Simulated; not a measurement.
# Si$_{2}$H$_{7}$Cl: molecular dynamics (part 1 of 5)

The run: molecular dynamics of Si$_{2}$H$_{7}$Cl. Method and program: RKS B3LYP-D4/def2-SVP.

It belongs to a series of runs on one base structure; here: dynamics from the highest image of the converged band. Figures and captions count atoms from 1; the log counts them from 0 in places.

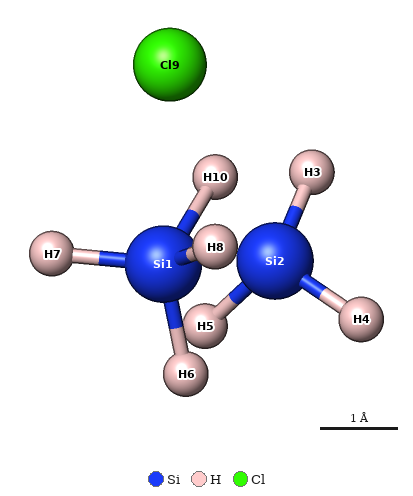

*The starting structure (ball-and-stick view, seen at a tilt; atoms are numbered from 1 in the order of the input).*

The input
```yaml
crystal:
  periodic: [false, false, false]
  atoms:
    - { symbol: Si, position_ang: [-0.266206, 0.030355, 0.053844] }
    - { symbol: Si, position_ang: [-0.035867, 0.003949, 2.667171] }
    - { symbol: H, position_ang: [-1.09417, -0.099388, 3.707163] }
    - { symbol: H, position_ang: [0.882606, -1.162467, 2.708497] }
    - { symbol: H, position_ang: [0.683976, 1.300337, 2.751021] }
    - { symbol: H, position_ang: [1.210655, 0.144229, 0.35299] }
    - { symbol: H, position_ang: [-0.62403, 1.308091, -0.596228] }
    - { symbol: H, position_ang: [-0.416722, -1.265318, -0.640288] }
    - { symbol: Cl, position_ang: [-2.831486, -0.185682, 0.610021] }
    - { symbol: H, position_ang: [-1.267357, -0.074106, 1.439208] }
basis:
  gaussian: { orbitals: def2-SVP }
hamiltonian:
  xc: b3lyp
  dispersion: d4
md:
  timestep: 0.5
  n_steps: 200
  ensemble: nve
  temperature: 300.0
  initial_velocities: maxwell_boltzmann
  seed: 6014
```

Launch command:
```bash
dft run input.yaml --threads 2 --pin off --max-ram 3072MiB --backend cpu --events-out ev --progress --plain --runs-dir out
```

The program's output
```
Engine: dft, x86_64-unknown-linux-gnu
Functional definition: B3LYP
  parameter a0 = 0.2
  parameter ax = 0.72
  parameter ac = 0.81
  exchange = (1 - a0 - ax)*slater_x + ax*b88_x + a0*exact_x
  correlation = (1 - ac)*vwn_rpa_c + ac*lyp_c
910 factors; integrals over basis functions are off by at most 3.2e-4 eV
mean field evaluation 1: about -28381.7055 eV, gradient 1.7e1 eV
mean field evaluation 2: about -28381.0907 eV, gradient 2.2e1 eV
mean field evaluation 4: about -28382.5397 eV, gradient 5.2e-1 eV
mean field evaluation 8: about -28382.5397 eV, gradient 2.0e-2 eV
mean field -28382.53967211 eV, -1043.0390945736 hartree, gradient 3.4e-5 eV, S^2 0.000000; 0 other end points of the search recorded, 0 dependent functions left out
the calculation of the forces begins
reference -28382.53993011 eV, -1043.0391040550 hartree; 26, 26 occupied and 63, 63 virtual orbitals, 910 factors
md step     0: t =     0.00 fs  T =   300.0 K  F+E_penalty+E_count = -28382.89811717 eV  E_kin = 0.310224 eV  conserved = -28382.58789317 eV  (23 SCF iters)
these checks for a lower state are left out or cut short: starts, cluster_reference, orbital_swaps, neighbouring_geometries, increment
910 factors; integrals over basis functions are off by at most 3.3e-4 eV
mean field evaluation 16: about -28382.5380 eV, gradient 1.9e-3 eV
mean field -28382.53695401 eV, -1043.0389946854 hartree, gradient 4.3e-5 eV, S^2 0.000000; 0 other end points of the search recorded, 0 dependent functions left out
the calculation of the forces begins
reference -28382.53721248 eV, -1043.0390041838 hartree; 26, 26 occupied and 63, 63 virtual orbitals, 910 factors
md step     1: t =     0.50 fs  T =   296.9 K  F+E_penalty+E_count = -28382.89492784 eV  E_kin = 0.307068 eV  conserved = -28382.58785979 eV  (23 SCF iters, 3 dispersion substeps)
[... from here on the SCF iterations and repeated set-up lines of each step are left out, up to the last step ...]
md step     2: t =     1.00 fs  T =   288.2 K  F+E_penalty+E_count = -28382.88582284 eV  E_kin = 0.298042 eV  conserved = -28382.58778097 eV  (23 SCF iters, 3 dispersion substeps)
md step     3: t =     1.50 fs  T =   275.0 K  F+E_penalty+E_count = -28382.87201491 eV  E_kin = 0.284340 eV  conserved = -28382.58767482 eV  (23 SCF iters, 3 dispersion substeps)
md step     4: t =     2.00 fs  T =   258.8 K  F+E_penalty+E_count = -28382.85518364 eV  E_kin = 0.267627 eV  conserved = -28382.58755632 eV  (23 SCF iters, 3 dispersion substeps)
md step     5: t =     2.50 fs  T =   241.5 K  F+E_penalty+E_count = -28382.83720901 eV  E_kin = 0.249767 eV  conserved = -28382.58744186 eV  (23 SCF iters, 3 dispersion substeps)
md step     6: t =     3.00 fs  T =   224.9 K  F+E_penalty+E_count = -28382.81990818 eV  E_kin = 0.232563 eV  conserved = -28382.58734548 eV  (23 SCF iters, 3 dispersion substeps)
md step     7: t =     3.50 fs  T =   210.4 K  F+E_penalty+E_count = -28382.80481582 eV  E_kin = 0.217539 eV  conserved = -28382.58727696 eV  (23 SCF iters, 3 dispersion substeps)
md step     8: t =     4.00 fs  T =   199.0 K  F+E_penalty+E_count = -28382.79302410 eV  E_kin = 0.205782 eV  conserved = -28382.58724210 eV  (23 SCF iters, 3 dispersion substeps)
md step     9: t =     4.50 fs  T =   191.3 K  F+E_penalty+E_count = -28382.78508713 eV  E_kin = 0.197844 eV  conserved = -28382.58724265 eV  (23 SCF iters, 3 dispersion substeps)
md step    10: t =     5.00 fs  T =   187.3 K  F+E_penalty+E_count = -28382.78099265 eV  E_kin = 0.193716 eV  conserved = -28382.58727637 eV  (23 SCF iters, 3 dispersion substeps)
md step    11: t =     5.50 fs  T =   186.5 K  F+E_penalty+E_count = -28382.78020057 eV  E_kin = 0.192864 eV  conserved = -28382.58733674 eV  (23 SCF iters, 3 dispersion substeps)
md step    12: t =     6.00 fs  T =   187.9 K  F+E_penalty+E_count = -28382.78174847 eV  E_kin = 0.194335 eV  conserved = -28382.58741386 eV  (23 SCF iters, 3 dispersion substeps)
md step    13: t =     6.50 fs  T =   190.4 K  F+E_penalty+E_count = -28382.78441803 eV  E_kin = 0.196924 eV  conserved = -28382.58749369 eV  (23 SCF iters, 3 dispersion substeps)
md step    14: t =     7.00 fs  T =   192.8 K  F+E_penalty+E_count = -28382.78695760 eV  E_kin = 0.199398 eV  conserved = -28382.58755971 eV  (23 SCF iters, 3 dispersion substeps)
md step    15: t =     7.50 fs  T =   194.1 K  F+E_penalty+E_count = -28382.78834396 eV  E_kin = 0.200747 eV  conserved = -28382.58759738 eV  (23 SCF iters, 3 dispersion substeps)
md step    16: t =     8.00 fs  T =   193.8 K  F+E_penalty+E_count = -28382.78804090 eV  E_kin = 0.200450 eV  conserved = -28382.58759047 eV  (23 SCF iters, 3 dispersion substeps)
md step    17: t =     8.50 fs  T =   192.1 K  F+E_penalty+E_count = -28382.78622918 eV  E_kin = 0.198698 eV  conserved = -28382.58753133 eV  (23 SCF iters, 3 dispersion substeps)
md step    18: t =     9.00 fs  T =   190.0 K  F+E_penalty+E_count = -28382.78392585 eV  E_kin = 0.196504 eV  conserved = -28382.58742170 eV  (23 SCF iters, 3 dispersion substeps)
md step    19: t =     9.50 fs  T =   189.2 K  F+E_penalty+E_count = -28382.78294536 eV  E_kin = 0.195668 eV  conserved = -28382.58727785 eV  (24 SCF iters, 3 dispersion substeps)
md step    20: t =    10.00 fs  T =   192.0 K  F+E_penalty+E_count = -28382.78564892 eV  E_kin = 0.198519 eV  conserved = -28382.58712946 eV  (23 SCF iters, 3 dispersion substeps)
md step    21: t =    10.50 fs  T =   200.6 K  F+E_penalty+E_count = -28382.79448540 eV  E_kin = 0.207468 eV  conserved = -28382.58701715 eV  (23 SCF iters, 3 dispersion substeps)
md step    22: t =    11.00 fs  T =   217.0 K  F+E_penalty+E_count = -28382.81137415 eV  E_kin = 0.224389 eV  conserved = -28382.58698549 eV  (22 SCF iters, 3 dispersion substeps)
md step    23: t =    11.50 fs  T =   241.7 K  F+E_penalty+E_count = -28382.83704200 eV  E_kin = 0.249968 eV  conserved = -28382.58707381 eV  (23 SCF iters, 3 dispersion substeps)
md step    24: t =    12.00 fs  T =   273.8 K  F+E_penalty+E_count = -28382.87046121 eV  E_kin = 0.283156 eV  conserved = -28382.58730568 eV  (23 SCF iters, 3 dispersion substeps)
md step    25: t =    12.50 fs  T =   310.3 K  F+E_penalty+E_count = -28382.90854630 eV  E_kin = 0.320869 eV  conserved = -28382.58767751 eV  (23 SCF iters, 3 dispersion substeps)
md step    26: t =    13.00 fs  T =   346.3 K  F+E_penalty+E_count = -28382.94627685 eV  E_kin = 0.358131 eV  conserved = -28382.58814603 eV  (22 SCF iters, 3 dispersion substeps)
md step    27: t =    13.50 fs  T =   376.0 K  F+E_penalty+E_count = -28382.97743634 eV  E_kin = 0.388825 eV  conserved = -28382.58861124 eV  (21 SCF iters, 3 dispersion substeps)
md step    28: t =    14.00 fs  T =   393.8 K  F+E_penalty+E_count = -28382.99617468 eV  E_kin = 0.407263 eV  conserved = -28382.58891130 eV  (21 SCF iters, 3 dispersion substeps)
md step    29: t =    14.50 fs  T =   397.0 K  F+E_penalty+E_count = -28382.99941295 eV  E_kin = 0.410555 eV  conserved = -28382.58885769 eV  (22 SCF iters, 3 dispersion substeps)
md step    30: t =    15.00 fs  T =   387.9 K  F+E_penalty+E_count = -28382.98949417 eV  E_kin = 0.401154 eV  conserved = -28382.58834049 eV  (22 SCF iters, 3 dispersion substeps)
md step    31: t =    15.50 fs  T =   375.2 K  F+E_penalty+E_count = -28382.97548952 eV  E_kin = 0.388009 eV  conserved = -28382.58748047 eV  (22 SCF iters, 3 dispersion substeps)
md step    32: t =    16.00 fs  T =   371.7 K  F+E_penalty+E_count = -28382.97108804 eV  E_kin = 0.384411 eV  conserved = -28382.58667719 eV  (22 SCF iters, 3 dispersion substeps)
md step    33: t =    16.50 fs  T =   388.9 K  F+E_penalty+E_count = -28382.98860501 eV  E_kin = 0.402205 eV  conserved = -28382.58640015 eV  (21 SCF iters, 3 dispersion substeps)
md step    34: t =    17.00 fs  T =   430.7 K  F+E_penalty+E_count = -28383.03219953 eV  E_kin = 0.445370 eV  conserved = -28382.58682929 eV  (23 SCF iters, 3 dispersion substeps)
md step    35: t =    17.50 fs  T =   490.9 K  F+E_penalty+E_count = -28383.09534178 eV  E_kin = 0.507640 eV  conserved = -28382.58770204 eV  (23 SCF iters, 3 dispersion substeps)
md step    36: t =    18.00 fs  T =   557.1 K  F+E_penalty+E_count = -28383.16461726 eV  E_kin = 0.576074 eV  conserved = -28382.58854327 eV  (23 SCF iters, 3 dispersion substeps)
md step    37: t =    18.50 fs  T =   616.7 K  F+E_penalty+E_count = -28383.22668747 eV  E_kin = 0.637672 eV  conserved = -28382.58901532 eV  (23 SCF iters, 3 dispersion substeps)
md step    38: t =    19.00 fs  T =   661.9 K  F+E_penalty+E_count = -28383.27347173 eV  E_kin = 0.684415 eV  conserved = -28382.58905721 eV  (22 SCF iters, 3 dispersion substeps)
md step    39: t =    19.50 fs  T =   691.0 K  F+E_penalty+E_count = -28383.30336366 eV  E_kin = 0.714565 eV  conserved = -28382.58879835 eV  (22 SCF iters, 3 dispersion substeps)
md step    40: t =    20.00 fs  T =   707.0 K  F+E_penalty+E_count = -28383.31953794 eV  E_kin = 0.731125 eV  conserved = -28382.58841253 eV  (22 SCF iters, 3 dispersion substeps)
md step    41: t =    20.50 fs  T =   715.0 K  F+E_penalty+E_count = -28383.32741938 eV  E_kin = 0.739390 eV  conserved = -28382.58802896 eV  (23 SCF iters, 3 dispersion substeps)
md step    42: t =    21.00 fs  T =   720.4 K  F+E_penalty+E_count = -28383.33267743 eV  E_kin = 0.744964 eV  conserved = -28382.58771339 eV  (23 SCF iters, 3 dispersion substeps)
md step    43: t =    21.50 fs  T =   727.8 K  F+E_penalty+E_count = -28383.34012997 eV  E_kin = 0.752647 eV  conserved = -28382.58748280 eV  (23 SCF iters, 3 dispersion substeps)
md step    44: t =    22.00 fs  T =   740.8 K  F+E_penalty+E_count = -28383.35339160 eV  E_kin = 0.766065 eV  conserved = -28382.58732704 eV  (23 SCF iters, 3 dispersion substeps)
md step    45: t =    22.50 fs  T =   761.8 K  F+E_penalty+E_count = -28383.37495129 eV  E_kin = 0.787723 eV  conserved = -28382.58722815 eV  (23 SCF iters, 3 dispersion substeps)
md step    46: t =    23.00 fs  T =   792.2 K  F+E_penalty+E_count = -28383.40639690 eV  E_kin = 0.819219 eV  conserved = -28382.58717796 eV  (23 SCF iters, 3 dispersion substeps)
md step    47: t =    23.50 fs  T =   833.0 K  F+E_penalty+E_count = -28383.44855550 eV  E_kin = 0.861377 eV  conserved = -28382.58717875 eV  (23 SCF iters, 3 dispersion substeps)
md step    48: t =    24.00 fs  T =   884.0 K  F+E_penalty+E_count = -28383.50142639 eV  E_kin = 0.914169 eV  conserved = -28382.58725749 eV  (21 SCF iters, 3 dispersion substeps)
md step    49: t =    24.50 fs  T =   944.2 K  F+E_penalty+E_count = -28383.56379439 eV  E_kin = 0.976334 eV  conserved = -28382.58746084 eV  (22 SCF iters, 3 dispersion substeps)
md step    50: t =    25.00 fs  T =  1010.3 K  F+E_penalty+E_count = -28383.63257547 eV  E_kin = 1.044734 eV  conserved = -28382.58784097 eV  (22 SCF iters, 3 dispersion substeps)
md step    51: t =    25.50 fs  T =  1077.0 K  F+E_penalty+E_count = -28383.70213909 eV  E_kin = 1.113722 eV  conserved = -28382.58841737 eV  (21 SCF iters, 3 dispersion substeps)
md step    52: t =    26.00 fs  T =  1136.3 K  F+E_penalty+E_count = -28383.76418450 eV  E_kin = 1.175067 eV  conserved = -28382.58911759 eV  (21 SCF iters, 3 dispersion substeps)
md step    53: t =    26.50 fs  T =  1179.1 K  F+E_penalty+E_count = -28383.80904951 eV  E_kin = 1.219335 eV  conserved = -28382.58971430 eV  (21 SCF iters, 3 dispersion substeps)
md step    54: t =    27.00 fs  T =  1198.6 K  F+E_penalty+E_count = -28383.82926732 eV  E_kin = 1.239434 eV  conserved = -28382.58983335 eV  (21 SCF iters, 3 dispersion substeps)
md step    55: t =    27.50 fs  T =  1195.2 K  F+E_penalty+E_count = -28383.82504857 eV  E_kin = 1.235913 eV  conserved = -28382.58913548 eV  (21 SCF iters, 3 dispersion substeps)
md step    56: t =    28.00 fs  T =  1180.9 K  F+E_penalty+E_count = -28383.80878785 eV  E_kin = 1.221095 eV  conserved = -28382.58769310 eV  (21 SCF iters, 3 dispersion substeps)
md step    57: t =    28.50 fs  T =  1176.9 K  F+E_penalty+E_count = -28383.80323496 eV  E_kin = 1.216985 eV  conserved = -28382.58624958 eV  (21 SCF iters, 3 dispersion substeps)
md step    58: t =    29.00 fs  T =  1203.4 K  F+E_penalty+E_count = -28383.83020871 eV  E_kin = 1.244371 eV  conserved = -28382.58583730 eV  (21 SCF iters, 3 dispersion substeps)
md step    59: t =    29.50 fs  T =  1265.8 K  F+E_penalty+E_count = -28383.89578622 eV  E_kin = 1.308938 eV  conserved = -28382.58684824 eV  (21 SCF iters, 3 dispersion substeps)
md step    60: t =    30.00 fs  T =  1350.2 K  F+E_penalty+E_count = -28383.98482288 eV  E_kin = 1.396206 eV  conserved = -28382.58861720 eV  (21 SCF iters, 3 dispersion substeps)
md step    61: t =    30.50 fs  T =  1431.5 K  F+E_penalty+E_count = -28384.07041114 eV  E_kin = 1.480333 eV  conserved = -28382.59007849 eV  (21 SCF iters, 3 dispersion substeps)
md step    62: t =    31.00 fs  T =  1488.1 K  F+E_penalty+E_count = -28384.12939989 eV  E_kin = 1.538769 eV  conserved = -28382.59063098 eV  (21 SCF iters, 3 dispersion substeps)
md step    63: t =    31.50 fs  T =  1510.0 K  F+E_penalty+E_count = -28384.15179928 eV  E_kin = 1.561475 eV  conserved = -28382.59032437 eV  (23 SCF iters, 3 dispersion substeps)
md step    64: t =    32.00 fs  T =  1500.1 K  F+E_penalty+E_count = -28384.14074818 eV  E_kin = 1.551211 eV  conserved = -28382.58953706 eV  (21 SCF iters, 3 dispersion substeps)
md step    65: t =    32.50 fs  T =  1468.6 K  F+E_penalty+E_count = -28384.10729489 eV  E_kin = 1.518663 eV  conserved = -28382.58863233 eV  (21 SCF iters, 3 dispersion substeps)
md step    66: t =    33.00 fs  T =  1428.4 K  F+E_penalty+E_count = -28384.06491613 eV  E_kin = 1.477082 eV  conserved = -28382.58783433 eV  (21 SCF iters, 3 dispersion substeps)
md step    67: t =    33.50 fs  T =  1391.3 K  F+E_penalty+E_count = -28384.02591252 eV  E_kin = 1.438677 eV  conserved = -28382.58723558 eV  (21 SCF iters, 3 dispersion substeps)
md step    68: t =    34.00 fs  T =  1366.3 K  F+E_penalty+E_count = -28383.99973529 eV  E_kin = 1.412881 eV  conserved = -28382.58685440 eV  (21 SCF iters, 3 dispersion substeps)
md step    69: t =    34.50 fs  T =  1359.5 K  F+E_penalty+E_count = -28383.99251854 eV  E_kin = 1.405841 eV  conserved = -28382.58667761 eV  (21 SCF iters, 3 dispersion substeps)
md step    70: t =    35.00 fs  T =  1373.6 K  F+E_penalty+E_count = -28384.00715146 eV  E_kin = 1.420462 eV  conserved = -28382.58668970 eV  (21 SCF iters, 3 dispersion substeps)
md step    71: t =    35.50 fs  T =  1408.6 K  F+E_penalty+E_count = -28384.04345858 eV  E_kin = 1.456575 eV  conserved = -28382.58688327 eV  (21 SCF iters, 3 dispersion substeps)
md step    72: t =    36.00 fs  T =  1461.2 K  F+E_penalty+E_count = -28384.09829936 eV  E_kin = 1.511036 eV  conserved = -28382.58726295 eV  (20 SCF iters, 3 dispersion substeps)
md step    73: t =    36.50 fs  T =  1525.7 K  F+E_penalty+E_count = -28384.16555263 eV  E_kin = 1.577718 eV  conserved = -28382.58783483 eV  (20 SCF iters, 3 dispersion substeps)
md step    74: t =    37.00 fs  T =  1593.2 K  F+E_penalty+E_count = -28384.23612319 eV  E_kin = 1.647536 eV  conserved = -28382.58858738 eV  (21 SCF iters, 3 dispersion substeps)
md step    75: t =    37.50 fs  T =  1652.5 K  F+E_penalty+E_count = -28384.29828672 eV  E_kin = 1.708831 eV  conserved = -28382.58945540 eV  (21 SCF iters, 3 dispersion substeps)
md step    76: t =    38.00 fs  T =  1691.0 K  F+E_penalty+E_count = -28384.33892806 eV  E_kin = 1.748663 eV  conserved = -28382.59026536 eV  (21 SCF iters, 3 dispersion substeps)
md step    77: t =    38.50 fs  T =  1697.8 K  F+E_penalty+E_count = -28384.34639984 eV  E_kin = 1.755696 eV  conserved = -28382.59070427 eV  (21 SCF iters, 3 dispersion substeps)
md step    78: t =    39.00 fs  T =  1668.1 K  F+E_penalty+E_count = -28384.31534157 eV  E_kin = 1.724959 eV  conserved = -28382.59038299 eV  (20 SCF iters, 3 dispersion substeps)
md step    79: t =    39.50 fs  T =  1608.4 K  F+E_penalty+E_count = -28384.25226329 eV  E_kin = 1.663169 eV  conserved = -28382.58909462 eV  (20 SCF iters, 3 dispersion substeps)
md step    80: t =    40.00 fs  T =  1538.3 K  F+E_penalty+E_count = -28384.17795422 eV  E_kin = 1.590758 eV  conserved = -28382.58719643 eV  (20 SCF iters, 3 dispersion substeps)
md step    81: t =    40.50 fs  T =  1485.2 K  F+E_penalty+E_count = -28384.12149389 eV  E_kin = 1.535809 eV  conserved = -28382.58568461 eV  (20 SCF iters, 3 dispersion substeps)
md step    82: t =    41.00 fs  T =  1469.9 K  F+E_penalty+E_count = -28384.10550968 eV  E_kin = 1.519975 eV  conserved = -28382.58553433 eV  (20 SCF iters, 3 dispersion substeps)
md step    83: t =    41.50 fs  T =  1494.5 K  F+E_penalty+E_count = -28384.13226071 eV  E_kin = 1.545460 eV  conserved = -28382.58680083 eV  (21 SCF iters, 3 dispersion substeps)
md step    84: t =    42.00 fs  T =  1541.7 K  F+E_penalty+E_count = -28384.18284528 eV  E_kin = 1.594268 eV  conserved = -28382.58857777 eV  (21 SCF iters, 3 dispersion substeps)
md step    85: t =    42.50 fs  T =  1586.2 K  F+E_penalty+E_count = -28384.23007613 eV  E_kin = 1.640207 eV  conserved = -28382.58986900 eV  (21 SCF iters, 3 dispersion substeps)
md step    86: t =    43.00 fs  T =  1608.1 K  F+E_penalty+E_count = -28384.25317634 eV  E_kin = 1.662900 eV  conserved = -28382.59027628 eV  (22 SCF iters, 3 dispersion substeps)
md step    87: t =    43.50 fs  T =  1599.8 K  F+E_penalty+E_count = -28384.24433178 eV  E_kin = 1.654367 eV  conserved = -28382.58996433 eV  (21 SCF iters, 3 dispersion substeps)
md step    88: t =    44.00 fs  T =  1564.3 K  F+E_penalty+E_count = -28384.20692120 eV  E_kin = 1.617630 eV  conserved = -28382.58929117 eV  (22 SCF iters, 3 dispersion substeps)
md step    89: t =    44.50 fs  T =  1510.4 K  F+E_penalty+E_count = -28384.15043278 eV  E_kin = 1.561886 eV  conserved = -28382.58854645 eV  (22 SCF iters, 3 dispersion substeps)
md step    90: t =    45.00 fs  T =  1448.8 K  F+E_penalty+E_count = -28384.08601417 eV  E_kin = 1.498126 eV  conserved = -28382.58788830 eV  (22 SCF iters, 3 dispersion substeps)
md step    91: t =    45.50 fs  T =  1389.2 K  F+E_penalty+E_count = -28384.02387047 eV  E_kin = 1.436496 eV  conserved = -28382.58737422 eV  (22 SCF iters, 3 dispersion substeps)
md step    92: t =    46.00 fs  T =  1339.5 K  F+E_penalty+E_count = -28383.97216828 eV  E_kin = 1.385155 eV  conserved = -28382.58701281 eV  (22 SCF iters, 3 dispersion substeps)
md step    93: t =    46.50 fs  T =  1305.4 K  F+E_penalty+E_count = -28383.93672693 eV  E_kin = 1.349925 eV  conserved = -28382.58680182 eV  (23 SCF iters, 3 dispersion substeps)
md step    94: t =    47.00 fs  T =  1290.2 K  F+E_penalty+E_count = -28383.92094618 eV  E_kin = 1.334198 eV  conserved = -28382.58674770 eV  (21 SCF iters, 3 dispersion substeps)
md step    95: t =    47.50 fs  T =  1294.7 K  F+E_penalty+E_count = -28383.92567592 eV  E_kin = 1.338809 eV  conserved = -28382.58686687 eV  (23 SCF iters, 3 dispersion substeps)
md step    96: t =    48.00 fs  T =  1316.9 K  F+E_penalty+E_count = -28383.94895297 eV  E_kin = 1.361767 eV  conserved = -28382.58718615 eV  (27 SCF iters, 3 dispersion substeps)
md step    97: t =    48.50 fs  T =  1351.9 K  F+E_penalty+E_count = -28383.98566097 eV  E_kin = 1.397938 eV  conserved = -28382.58772306 eV  (27 SCF iters, 3 dispersion substeps)
md step    98: t =    49.00 fs  T =  1391.5 K  F+E_penalty+E_count = -28384.02738459 eV  E_kin = 1.438929 eV  conserved = -28382.58845550 eV  (27 SCF iters, 3 dispersion substeps)
md step    99: t =    49.50 fs  T =  1425.1 K  F+E_penalty+E_count = -28384.06294471 eV  E_kin = 1.473672 eV  conserved = -28382.58927249 eV  (27 SCF iters, 3 dispersion substeps)
md step   100: t =    50.00 fs  T =  1441.3 K  F+E_penalty+E_count = -28384.08033212 eV  E_kin = 1.490409 eV  conserved = -28382.58992275 eV  (26 SCF iters, 3 dispersion substeps)
md step   101: t =    50.50 fs  T =  1431.8 K  F+E_penalty+E_count = -28384.07066198 eV  E_kin = 1.480630 eV  conserved = -28382.59003172 eV  (25 SCF iters, 3 dispersion substeps)
md step   102: t =    51.00 fs  T =  1396.8 K  F+E_penalty+E_count = -28384.03369867 eV  E_kin = 1.444416 eV  conserved = -28382.58928296 eV  (25 SCF iters, 3 dispersion substeps)
md step   103: t =    51.50 fs  T =  1348.4 K  F+E_penalty+E_count = -28383.98208247 eV  E_kin = 1.394306 eV  conserved = -28382.58777673 eV  (25 SCF iters, 3 dispersion substeps)
```

The B3LYP-D4/def2-SVP dynamics run behind this (10 atoms in its input) needed 2.2 min of wall time on 2 threads of AMD EPYC 9R45 (Zen 5), with a peak memory of 0.19 GiB. The host was shared with other jobs. The program was a development build.
